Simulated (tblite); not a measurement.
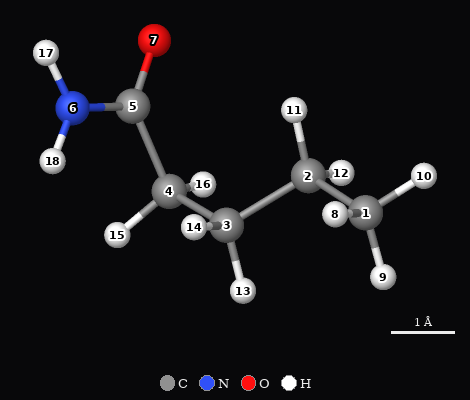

Fig. 1: The starting structure (ball-and-stick view, seen at a tilt; atoms are numbered from 1 in the order of the input). Bond lengths as drawn: C–C 1.51 to 1.53 Å, C–H 1.08 to 1.11 Å, C–N 1.35 Å, C–O 1.22 Å and H–N 1.01 to 1.02 Å.

# C₅H₁₁NO: geometry relaxation

- system: C₅H₁₁NO
- method: GFN2-xTB geometry optimisation, gas phase (tblite 0.8.0)

**The program's output**
```
step      E/eV     max force
  0    -634.31498    0.848
  1    -634.33702    1.046
  2    -634.34445    0.296
  3    -634.34685    0.105
  4    -634.34815    0.082
  5    -634.34913    0.091
  6    -634.34975    0.067
  7    -634.35027    0.046
  8    -634.35063    0.045
  9    -634.35094    0.042
 10    -634.35121    0.034
 11    -634.35121    0.034
 12    -634.35133    0.031
 13    -634.35156    0.066
 14    -634.35166    0.040
 15    -634.35183    0.067
 16    -634.35210    0.066
 17    -634.35221    0.031
 18    -634.35237    0.038
 19    -634.35258    0.082
 20    -634.35290    0.108
 21    -634.35321    0.084
 22    -634.35343    0.032
 23    -634.35354    0.026
 24    -634.35362    0.037
 25    -634.35371    0.036
 26    -634.35383    0.027
 27    -634.35398    0.027
 28    -634.35412    0.044
 29    -634.35425    0.045
 30    -634.35437    0.029
 31    -634.35448    0.028
 32    -634.35458    0.028
 33    -634.35467    0.029
 34    -634.35473    0.022
 35    -634.35479    0.020
 36    -634.35483    0.019
 37    -634.35487    0.020
 38    -634.35492    0.019
 39    -634.35498    0.024
 40    -634.35506    0.030
 41    -634.35513    0.022
 42    -634.35519    0.018
 43    -634.35524    0.020
 44    -634.35529    0.030
 45    -634.35535    0.028
 46    -634.35539    0.016
 47    -634.35543    0.015
 48    -634.35547    0.022
 49    -634.35552    0.025
 50    -634.35557    0.019
 51    -634.35562    0.013
 52    -634.35566    0.018
 53    -634.35570    0.019
 54    -634.35572    0.014
 55    -634.35574    0.010
 56    -634.35575    0.010
 57    -634.35576    0.010
 58    -634.35577    0.006
 59    -634.35578    0.005
 60    -634.35578    0.007
 61    -634.35578    0.009
 62    -634.35579    0.005
 63    -634.35579    0.005
 64    -634.35580    0.006
 65    -634.35580    0.012
 66    -634.35582    0.015
 67    -634.35583    0.012
 68    -634.35585    0.009
 69    -634.35586    0.008
 70    -634.35588    0.012
 71    -634.35589    0.011
 72    -634.35589    0.006
 73    -634.35590    0.006
 74    -634.35591    0.010
 75    -634.35592    0.014
 76    -634.35593    0.012
 77    -634.35594    0.007
 78    -634.35595    0.007
 79    -634.35596    0.011
 80    -634.35597    0.018
 81    -634.35599    0.019
 82    -634.35602    0.012
 83    -634.35603    0.008
 84    -634.35604    0.012
 85    -634.35605    0.009
 86    -634.35606    0.012
 87    -634.35606    0.006
 88    -634.35607    0.008
 89    -634.35608    0.011
 90    -634.35608    0.010
 91    -634.35609    0.005
 92    -634.35609    0.006
 93    -634.35610    0.006
 94    -634.35610    0.010
 95    -634.35611    0.008
 96    -634.35612    0.005
 97    -634.35612    0.004
 98    -634.35613    0.005
 99    -634.35613    0.005
100    -634.35613    0.004
```

**Trajectory as extended XYZ (Å, eV, eV/Å), 12 frames, from step=0 to step=100**
```
18
Properties=species:S:1:pos:R:3:forces:R:3 step=0 energy=-634.31498
C    -2.3717    0.3548    1.0793   -0.6080   0.1840   0.4010
C    -1.2762   -0.3157    0.2809    0.4660  -0.4270   0.4480
C    -0.2075    0.6848   -0.1668   -0.6260   0.2660  -0.2630
C     0.8796    0.0479   -1.0211    0.4860   0.0070   0.2870
C     1.7599   -0.8867   -0.1973   -0.0970  -0.7670  -0.3100
N     2.6153   -0.2704    0.6523    0.1910  -0.2320   0.2130
O     1.7232   -2.1028   -0.3015    0.0350   0.8340   0.1500
H    -1.9757    0.8528    1.9783   -0.1010  -0.2080  -0.3520
H    -2.8854    1.1086    0.4735    0.0990  -0.1020   0.1210
H    -3.1274   -0.3810    1.4042    0.3590   0.3040  -0.1270
H    -0.8129   -1.0929    0.9164   -0.0420   0.2410  -0.2820
H    -1.7110   -0.8296   -0.5768    0.0660   0.0980  -0.0940
H    -0.7084    1.4665   -0.7627    0.1230  -0.1640   0.0900
H     0.2227    1.1878    0.7006    0.0490  -0.1030   0.0750
H     1.5130    0.8300   -1.4447    0.0340   0.0220  -0.0240
H     0.4466   -0.5225   -1.8351   -0.1200  -0.1120  -0.0670
H     3.2269   -0.8530    1.2175   -0.2460   0.2370  -0.2010
H     2.6802    0.7277    0.7547   -0.0660  -0.0780  -0.0650
18
Properties=species:S:1:pos:R:3:forces:R:3 step=9 energy=-634.35094
C    -2.3816    0.3563    1.0849    0.0230  -0.0080  -0.0020
C    -1.2668   -0.3202    0.2922   -0.0340   0.0080   0.0040
C    -0.2189    0.6900   -0.1695   -0.0040  -0.0070   0.0220
C     0.8901    0.0510   -1.0129   -0.0110  -0.0090   0.0020
C     1.7590   -0.8944   -0.2027   -0.0010  -0.0290   0.0020
N     2.6106   -0.2766    0.6523   -0.0130  -0.0080  -0.0010
O     1.7167   -2.0998   -0.2982   -0.0190   0.0240   0.0060
H    -1.9798    0.8469    1.9697   -0.0010  -0.0090  -0.0070
H    -2.8829    1.1085    0.4769    0.0240  -0.0320   0.0120
H    -3.1221   -0.3732    1.4057    0.0270   0.0080  -0.0160
H    -0.7898   -1.0870    0.9054    0.0010   0.0060  -0.0110
H    -1.6960   -0.8154   -0.5809    0.0110  -0.0150   0.0010
H    -0.7119    1.4592   -0.7690    0.0150   0.0200   0.0080
H     0.2176    1.1752    0.7069    0.0030   0.0390  -0.0040
H     1.5202    0.8338   -1.4412    0.0060  -0.0140   0.0040
H     0.4434   -0.5243   -1.8243   -0.0010   0.0120  -0.0140
H     3.2183   -0.8454    1.2183   -0.0120   0.0240   0.0110
H     2.6651    0.7221    0.7380   -0.0130  -0.0130  -0.0170
18
Properties=species:S:1:pos:R:3:forces:R:3 step=18 energy=-634.35237
C    -2.3764    0.3527    1.0855    0.0050  -0.0050   0.0000
C    -1.2626   -0.3197    0.2917    0.0000   0.0040   0.0040
C    -0.2171    0.6945   -0.1687   -0.0070  -0.0030   0.0040
C     0.8883    0.0504   -1.0128    0.0020   0.0110  -0.0030
C     1.7513   -0.8996   -0.2008   -0.0020  -0.0210  -0.0100
N     2.6024   -0.2783    0.6524   -0.0070   0.0000   0.0060
O     1.7047   -2.1048   -0.2943   -0.0130   0.0320   0.0160
H    -1.9749    0.8426    1.9708   -0.0090  -0.0070  -0.0060
H    -2.8765    1.1035    0.4761   -0.0020  -0.0080   0.0180
H    -3.1148   -0.3795    1.4035    0.0080   0.0100  -0.0010
H    -0.7859   -1.0880    0.9035    0.0260   0.0210  -0.0080
H    -1.6909   -0.8184   -0.5803    0.0170   0.0170  -0.0040
H    -0.7072    1.4677   -0.7665   -0.0100  -0.0230  -0.0120
H     0.2188    1.1875    0.7045    0.0080  -0.0240   0.0040
H     1.5247    0.8290   -1.4382    0.0160   0.0060  -0.0040
H     0.4395   -0.5172   -1.8286   -0.0020  -0.0010   0.0080
H     3.2114   -0.8370    1.2266   -0.0170  -0.0070   0.0020
H     2.6565    0.7210    0.7272   -0.0130  -0.0010  -0.0130
18
Properties=species:S:1:pos:R:3:forces:R:3 step=27 energy=-634.35398
C    -2.3673    0.3457    1.0889    0.0100  -0.0140  -0.0060
C    -1.2504   -0.3172    0.2909    0.0010   0.0040  -0.0010
C    -0.2121    0.7013   -0.1728   -0.0060   0.0090  -0.0050
C     0.8893    0.0540   -1.0186   -0.0010   0.0070  -0.0170
C     1.7351   -0.9028   -0.1988   -0.0080  -0.0140   0.0120
N     2.5832   -0.2791    0.6546    0.0130   0.0040   0.0080
O     1.6713   -2.1078   -0.2780    0.0030   0.0200   0.0040
H    -1.9685    0.8329    1.9772   -0.0090  -0.0120  -0.0190
H    -2.8732    1.0969    0.4841    0.0110  -0.0160   0.0190
H    -3.1013   -0.3927    1.4027    0.0090   0.0100   0.0030
H    -0.7609   -1.0806    0.8986   -0.0150   0.0060   0.0010
H    -1.6732   -0.8162   -0.5835   -0.0110   0.0000   0.0170
H    -0.7070    1.4707   -0.7702   -0.0070   0.0060  -0.0120
H     0.2266    1.1925    0.6996    0.0070   0.0030  -0.0020
H     1.5359    0.8258   -1.4400    0.0100   0.0220  -0.0070
H     0.4378   -0.5073   -1.8362   -0.0120  -0.0160  -0.0130
H     3.1833   -0.8313    1.2432   -0.0030  -0.0200   0.0130
H     2.6427    0.7212    0.7099    0.0060   0.0010   0.0030
18
Properties=species:S:1:pos:R:3:forces:R:3 step=36 energy=-634.35483
C    -2.3603    0.3391    1.0930    0.0060  -0.0020  -0.0020
C    -1.2437   -0.3151    0.2887    0.0040   0.0030  -0.0020
C    -0.2115    0.7071   -0.1829   -0.0030   0.0030   0.0040
C     0.8911    0.0594   -1.0282   -0.0060   0.0020   0.0010
C     1.7258   -0.8978   -0.1966   -0.0090  -0.0170   0.0030
N     2.5765   -0.2797    0.6585    0.0030   0.0000   0.0000
O     1.6475   -2.1027   -0.2642    0.0030   0.0090  -0.0070
H    -1.9615    0.8232    1.9824   -0.0010   0.0000  -0.0060
H    -2.8716    1.0905    0.4940    0.0000  -0.0020   0.0100
H    -3.0893   -0.4045    1.4058    0.0050   0.0080   0.0020
H    -0.7490   -1.0748    0.8967    0.0010   0.0010  -0.0090
H    -1.6706   -0.8189   -0.5808    0.0030   0.0030   0.0020
H    -0.7102    1.4756   -0.7791   -0.0030  -0.0150  -0.0080
H     0.2328    1.1997    0.6859   -0.0150   0.0110   0.0040
H     1.5398    0.8305   -1.4488    0.0030   0.0010   0.0050
H     0.4408   -0.5049   -1.8449    0.0000  -0.0020  -0.0060
H     3.1554   -0.8401    1.2609    0.0010  -0.0010   0.0040
H     2.6492    0.7198    0.7114    0.0060   0.0010   0.0030
18
Properties=species:S:1:pos:R:3:forces:R:3 step=45 energy=-634.35535
C    -2.3533    0.3353    1.0979    0.0030  -0.0010   0.0000
C    -1.2400   -0.3147    0.2861   -0.0020   0.0040  -0.0050
C    -0.2156    0.7122   -0.1915   -0.0040  -0.0040   0.0010
C     0.8927    0.0637   -1.0290   -0.0020   0.0060   0.0030
C     1.7211   -0.8963   -0.1946   -0.0140  -0.0210   0.0110
N     2.5739   -0.2841    0.6626   -0.0010   0.0030   0.0050
O     1.6355   -2.1010   -0.2612    0.0010   0.0080  -0.0040
H    -1.9500    0.8197    1.9851   -0.0010  -0.0060  -0.0010
H    -2.8703    1.0871    0.5044    0.0010  -0.0060   0.0020
H    -3.0785   -0.4105    1.4138    0.0030   0.0070   0.0060
H    -0.7389   -1.0744    0.8891   -0.0030   0.0120  -0.0060
H    -1.6695   -0.8183   -0.5822   -0.0060  -0.0030   0.0040
H    -0.7200    1.4685   -0.7988    0.0050  -0.0100   0.0030
H     0.2187    1.2192    0.6745    0.0040  -0.0020  -0.0120
H     1.5447    0.8337   -1.4458    0.0040   0.0080   0.0000
H     0.4443   -0.4994   -1.8480    0.0120   0.0010  -0.0020
H     3.1387   -0.8487    1.2743    0.0080  -0.0050  -0.0060
H     2.6577    0.7144    0.7150   -0.0070   0.0080   0.0010
18
Properties=species:S:1:pos:R:3:forces:R:3 step=54 energy=-634.35572
C    -2.3483    0.3332    1.1031    0.0030   0.0000   0.0020
C    -1.2399   -0.3142    0.2826    0.0030   0.0020   0.0000
C    -0.2205    0.7147   -0.2015   -0.0010  -0.0050  -0.0030
C     0.8956    0.0671   -1.0292   -0.0010   0.0040  -0.0020
C     1.7156   -0.8965   -0.1905   -0.0070  -0.0110   0.0020
N     2.5660   -0.2881    0.6716    0.0010   0.0020   0.0000
O     1.6259   -2.1007   -0.2599    0.0050   0.0040   0.0000
H    -1.9386    0.8167    1.9876    0.0000   0.0070  -0.0020
H    -2.8711    1.0838    0.5133    0.0010   0.0000   0.0060
H    -3.0703   -0.4127    1.4258    0.0030  -0.0030  -0.0030
H    -0.7318   -1.0714    0.8824   -0.0060   0.0010  -0.0010
H    -1.6750   -0.8198   -0.5818    0.0030   0.0020   0.0040
H    -0.7273    1.4624   -0.8172    0.0050  -0.0050   0.0050
H     0.2100    1.2323    0.6603   -0.0080  -0.0090  -0.0080
H     1.5512    0.8392   -1.4365    0.0070   0.0020  -0.0030
H     0.4581   -0.4947   -1.8549   -0.0040   0.0050  -0.0020
H     3.1362   -0.8552    1.2761    0.0000  -0.0010   0.0010
H     2.6555    0.7102    0.7206   -0.0010   0.0050   0.0050
18
Properties=species:S:1:pos:R:3:forces:R:3 step=63 energy=-634.35579
C    -2.3465    0.3335    1.1044   -0.0010  -0.0010   0.0000
C    -1.2400   -0.3144    0.2816    0.0020   0.0010   0.0010
C    -0.2212    0.7142   -0.2041    0.0010  -0.0010  -0.0010
C     0.8964    0.0676   -1.0302    0.0000   0.0000  -0.0010
C     1.7147   -0.8968   -0.1902   -0.0020   0.0000   0.0000
N     2.5640   -0.2882    0.6732    0.0000   0.0000  -0.0020
O     1.6258   -2.1009   -0.2595    0.0010   0.0000  -0.0030
H    -1.9357    0.8183    1.9878    0.0040   0.0000  -0.0030
H    -2.8716    1.0838    0.5164    0.0000  -0.0010  -0.0010
H    -3.0665   -0.4137    1.4284   -0.0030   0.0010   0.0030
H    -0.7321   -1.0715    0.8815    0.0010  -0.0010  -0.0020
H    -1.6766   -0.8204   -0.5817    0.0010   0.0030   0.0030
H    -0.7285    1.4604   -0.8210    0.0020  -0.0010   0.0030
H     0.2075    1.2328    0.6576   -0.0010  -0.0010  -0.0030
H     1.5540    0.8396   -1.4352   -0.0010   0.0010   0.0000
H     0.4599   -0.4919   -1.8580    0.0000  -0.0030   0.0020
H     3.1346   -0.8563    1.2766   -0.0020   0.0020   0.0030
H     2.6529    0.7101    0.7242   -0.0030  -0.0010   0.0020
18
Properties=species:S:1:pos:R:3:forces:R:3 step=72 energy=-634.35589
C    -2.3418    0.3340    1.1073   -0.0010   0.0020  -0.0010
C    -1.2396   -0.3155    0.2798    0.0010   0.0030   0.0000
C    -0.2211    0.7127   -0.2077   -0.0010   0.0020   0.0010
C     0.8976    0.0673   -1.0333   -0.0030   0.0030  -0.0010
C     1.7149   -0.8973   -0.1929   -0.0010  -0.0040   0.0000
N     2.5605   -0.2881    0.6734   -0.0030   0.0000   0.0050
O     1.6299   -2.1015   -0.2660    0.0020   0.0020  -0.0020
H    -1.9245    0.8228    1.9854   -0.0020  -0.0010   0.0010
H    -2.8715    1.0812    0.5199    0.0010   0.0040  -0.0020
H    -3.0598   -0.4116    1.4395    0.0050  -0.0030   0.0010
H    -0.7308   -1.0740    0.8774    0.0010   0.0000  -0.0050
H    -1.6799   -0.8195   -0.5827    0.0010   0.0000   0.0030
H    -0.7287    1.4585   -0.8246    0.0000  -0.0020   0.0000
H     0.2073    1.2325    0.6534    0.0000  -0.0010   0.0000
H     1.5557    0.8404   -1.4351   -0.0010   0.0010  -0.0040
H     0.4632   -0.4911   -1.8629   -0.0020  -0.0030   0.0020
H     3.1232   -0.8550    1.2852    0.0030  -0.0020   0.0020
H     2.6366    0.7106    0.7355    0.0000   0.0010   0.0010
18
Properties=species:S:1:pos:R:3:forces:R:3 step=81 energy=-634.35599
C    -2.3359    0.3348    1.1099   -0.0010  -0.0010   0.0030
C    -1.2376   -0.3152    0.2781    0.0010   0.0030  -0.0020
C    -0.2203    0.7130   -0.2117   -0.0070   0.0050   0.0060
C     0.8980    0.0665   -1.0366   -0.0130   0.0090  -0.0010
C     1.7149   -0.8975   -0.1952   -0.0050  -0.0180  -0.0040
N     2.5489   -0.2885    0.6822    0.0020   0.0030   0.0030
O     1.6375   -2.1018   -0.2764    0.0060   0.0100  -0.0010
H    -1.9151    0.8270    1.9845    0.0020  -0.0010   0.0010
H    -2.8699    1.0795    0.5230   -0.0010  -0.0010   0.0020
H    -3.0497   -0.4118    1.4485   -0.0040   0.0000  -0.0010
H    -0.7269   -1.0753    0.8720   -0.0020   0.0050  -0.0010
H    -1.6825   -0.8176   -0.5830    0.0040  -0.0010  -0.0010
H    -0.7293    1.4584   -0.8281    0.0050  -0.0070  -0.0020
H     0.2075    1.2336    0.6493    0.0040   0.0000  -0.0030
H     1.5549    0.8393   -1.4408    0.0070  -0.0020  -0.0010
H     0.4628   -0.4935   -1.8646   -0.0010  -0.0030  -0.0030
H     3.1137   -0.8547    1.2924    0.0020  -0.0080   0.0040
H     2.6203    0.7101    0.7483    0.0010   0.0090   0.0000
18
Properties=species:S:1:pos:R:3:forces:R:3 step=90 energy=-634.35608
C    -2.3320    0.3351    1.1130    0.0000   0.0010   0.0000
C    -1.2363   -0.3138    0.2768    0.0010   0.0010   0.0000
C    -0.2199    0.7142   -0.2153   -0.0020   0.0000   0.0020
C     0.8970    0.0650   -1.0394   -0.0030   0.0050  -0.0020
C     1.7154   -0.8977   -0.1978   -0.0010  -0.0090  -0.0030
N     2.5366   -0.2883    0.6916    0.0020   0.0000   0.0000
O     1.6499   -2.1019   -0.2887    0.0020   0.0020   0.0000
H    -1.9069    0.8290    1.9846   -0.0020  -0.0010   0.0030
H    -2.8699    1.0784    0.5279   -0.0010   0.0010   0.0010
H    -3.0435   -0.4116    1.4563    0.0010   0.0000  -0.0030
H    -0.7238   -1.0743    0.8687    0.0010   0.0040   0.0020
H    -1.6826   -0.8159   -0.5837   -0.0020   0.0000   0.0020
H    -0.7290    1.4582   -0.8333    0.0020  -0.0050   0.0010
H     0.2092    1.2364    0.6440   -0.0020   0.0010  -0.0020
H     1.5556    0.8354   -1.4457    0.0020   0.0040  -0.0020
H     0.4611   -0.4963   -1.8662    0.0010  -0.0030  -0.0010
H     3.1043   -0.8559    1.2979    0.0020  -0.0020   0.0040
H     2.6061    0.7104    0.7609   -0.0020   0.0010  -0.0010
18
Properties=species:S:1:pos:R:3:forces:R:3 step=100 energy=-634.35613
C    -2.3303    0.3360    1.1151    0.0000   0.0010   0.0000
C    -1.2352   -0.3121    0.2775    0.0000  -0.0020   0.0000
C    -0.2194    0.7148   -0.2178   -0.0010  -0.0010   0.0010
C     0.8974    0.0641   -1.0412   -0.0020   0.0030  -0.0020
C     1.7169   -0.8990   -0.2004   -0.0030  -0.0010  -0.0010
N     2.5315   -0.2894    0.6949    0.0000   0.0000  -0.0010
O     1.6580   -2.1030   -0.2977    0.0000   0.0020   0.0010
H    -1.9053    0.8284    1.9875   -0.0010  -0.0010   0.0020
H    -2.8695    1.0798    0.5319    0.0020   0.0020  -0.0020
H    -3.0410   -0.4122    1.4571   -0.0010   0.0020   0.0000
H    -0.7215   -1.0714    0.8699    0.0020  -0.0010   0.0010
H    -1.6832   -0.8155   -0.5813    0.0010  -0.0030  -0.0010
H    -0.7288    1.4567   -0.8379    0.0000  -0.0020   0.0010
H     0.2095    1.2396    0.6400    0.0010   0.0010  -0.0020
H     1.5561    0.8341   -1.4483    0.0030   0.0020   0.0010
H     0.4619   -0.4977   -1.8679   -0.0020  -0.0010   0.0000
H     3.0987   -0.8561    1.3027    0.0010   0.0000  -0.0010
H     2.5953    0.7094    0.7675    0.0000   0.0000   0.0030
```

This output came from the following input.

**Input**
```
{"job": {"xc": "GFN2-xTB", "basis": "xTB", "kind": "relax"}, "charge": 0, "multiplicity": 1}
C     -2.371700     0.354800     1.079300
C     -1.276200    -0.315700     0.280900
C     -0.207500     0.684800    -0.166800
C      0.879600     0.047900    -1.021100
C      1.759900    -0.886700    -0.197300
N      2.615300    -0.270400     0.652300
O      1.723200    -2.102800    -0.301500
H     -1.975700     0.852800     1.978300
H     -2.885400     1.108600     0.473500
H     -3.127400    -0.381000     1.404200
H     -0.812900    -1.092900     0.916400
H     -1.711000    -0.829600    -0.576800
H     -0.708400     1.466500    -0.762700
H      0.222700     1.187800     0.700600
H      1.513000     0.830000    -1.444700
H      0.446600    -0.522500    -1.835100
H      3.226900    -0.853000     1.217500
H      2.680200     0.727700     0.754700
```

The first line tells a small driver script what to run in tblite; the rest is the geometry in Å.

Launch command:
```bash
OMP_NUM_THREADS=1 python <driver script> task.json out
```

**Summary**

| quantity | value |
| --- | --- |
| outcome | converged |
| total energy | −634.3561 eV |
| hardware | 1 CPU thread, shared host |
| wall time | 0.59 s |
| peak memory | 0.19 GiB |

Hardware used: one thread of Intel Xeon at 2.6 GHz. The machine was shared with other jobs.
